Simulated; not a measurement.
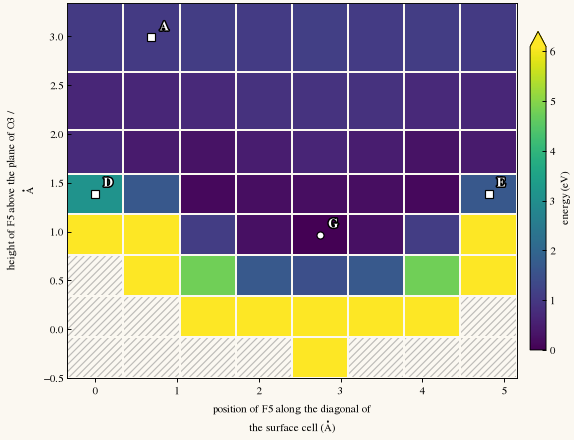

F on a two-dimensional sheet of ZnO of the antiPbO type (4 atoms of substrate and one adsorbate in a 1 × 1 cell). 
- F is moved along a line over the surface and along the normal, above a rigid substrate.
- First axis: position of F5 along the diagonal of the surface cell, from above O3. Second axis: height of F5 above the plane of O3.
- The grid has 8 × 8 points; 33 points were computed and 20 follow by symmetry. At 11 points there is no value (left out of the scan, as a rule where atoms come close).
- Points are written as (first, second).
- All energies are given in eV relative to the lowest grid point.
- Energies and slopes of some neighbouring points disagree (a jump in structure or state, or too coarse a mesh).
- Method: DFT PBE+D3(BJ), scalar-relativistic, plane waves, PAW. Settings: cutoff 420 eV, k-mesh 7×7×1, gaussian smearing 0.05 eV, spin-polarised.

The picture shows one coloured cell a grid point, one colour for all values above the top of the scale, hatched blanks where no value was computed, lettered points.

Rank the lettered points by energy, lowest first.

Answer. G (0.0 eV), A (1.0 eV), E (1.7 eV), D (3.1 eV).

PAW datasets: the set soft_1.

Time and hardware: the run behind this (5 atoms in its input) needed 26 min on one thread of Arm Neoverse V2. Launch command: `dft run input.yaml --threads 1 --pin off --max-ram 3072MiB --backend cpu --events-out ev --progress --plain --runs-dir out`. The host was shared with other jobs. The program was a development build.
